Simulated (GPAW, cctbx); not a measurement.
# Spherical atoms fitted to a bonded crystal: Li₃TiCl₆

Li₃TiCl₆ (space group Fm3̄m, No. 225), with a = 9.753 Å. X-ray intensities were simulated from a PBE density from GPAW (a 550 eV cutoff and 4 × 4 × 4 k-points), with known thermal motion and noise (60,000 counts for the strongest reflection, and 1 % on top), and then refined in cctbx with spherical atoms, as is usual. The goodness of fit tells how far the misfit exceeds the noise, for three ranges of the data; d is the spacing of the reflecting planes.

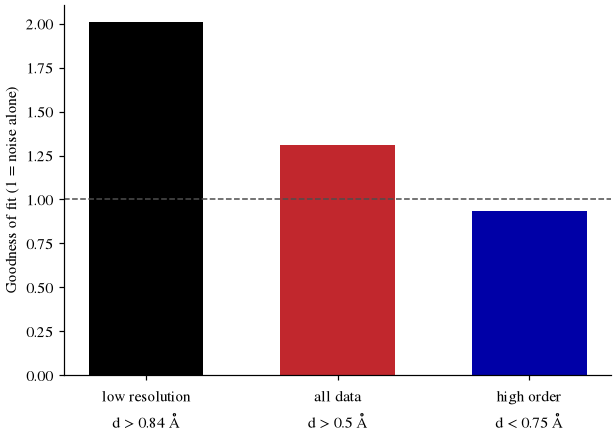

With the low-resolution data alone the goodness of fit is 2.0, with the high-order data 0.9. The shared and shifted outer electrons show at low angles; at high angles the cores do nearly all of the scattering, and they stay spherical.

The run says nothing on whether this crystal structure is the stable one.

What the underlying runs cost (Li3TiCl6), on shared hosts:

| program | run | level | atoms | k-mesh | cutoff | hardware | runs | wall time |
| --- | --- | --- | --- | --- | --- | --- | --- | --- |
| GPAW | SCF and density | PBE | 10 | 4×4×4 | 550 eV | 4 MPI ranks of Arm Neoverse V2 | 1 | 19 s |
| cctbx | simulated reflections | – | – | – | – | 1 thread of Arm Neoverse V2 | 1 | 0.26 s |
| cctbx | refinement | – | – | – | – | 1 thread of Arm Neoverse V2 | 3 | 0.32 to 0.39 s each |

Each time is that of one step. Some steps read the files of earlier runs, which need not all be listed here.
